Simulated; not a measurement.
```sh
dft run in.yaml --threads 2 --pin off --events-out ev --progress --plain --max-ram 4352MiB
```

```yaml
crystal:
  periodic: [false, false, false]
  atoms:
    - {symbol: B, position_ang: [-0.689868, 1.774297, -1.440138]}
    - {symbol: C, position_ang: [-0.032861, 0.912994, -0.630755]}
    - {symbol: C, position_ang: [0.608526, 0.070888, 0.159094]}
    - {symbol: C, position_ang: [0.024773, -1.144858, 0.786739]}
    - {symbol: H, position_ang: [-1.257832, 2.521983, -2.142332]}
    - {symbol: H, position_ang: [1.662000, 0.253078, 0.392670]}
    - {symbol: H, position_ang: [0.588285, -2.032458, 0.478221]}
    - {symbol: H, position_ang: [-1.023287, -1.269292, 0.519836]}
    - {symbol: H, position_ang: [0.120262, -1.086632, 1.876665]}
basis:
  gaussian: {orbitals: def2-TZVPP}
correlation: {method: ccsd_t}
```

Describe the molecule in this file.

It has 9 atoms: 3 carbon, 5 hydrogen and 1 boron (C₃H₅B). The point group is Cs. Coordination: 1 B linear; 1 C linear; 1 C trigonal planar; 1 C tetrahedral.

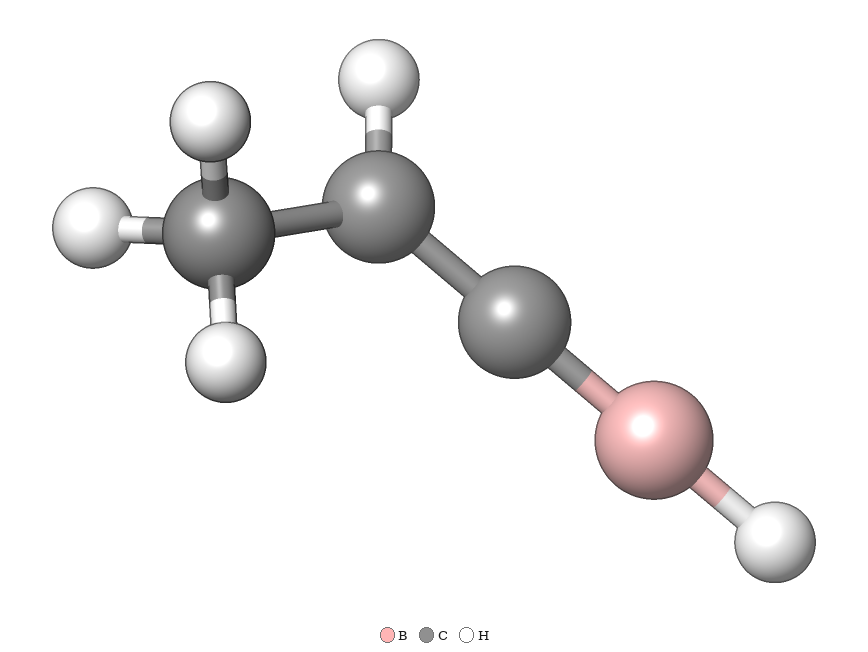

Run time: the CCSD(T)/def2-TZVPP run behind this (9 atoms in its input) took 15 s on 2 threads of AMD EPYC 9B45. The host was shared, so the time is rough. The program was a development build.
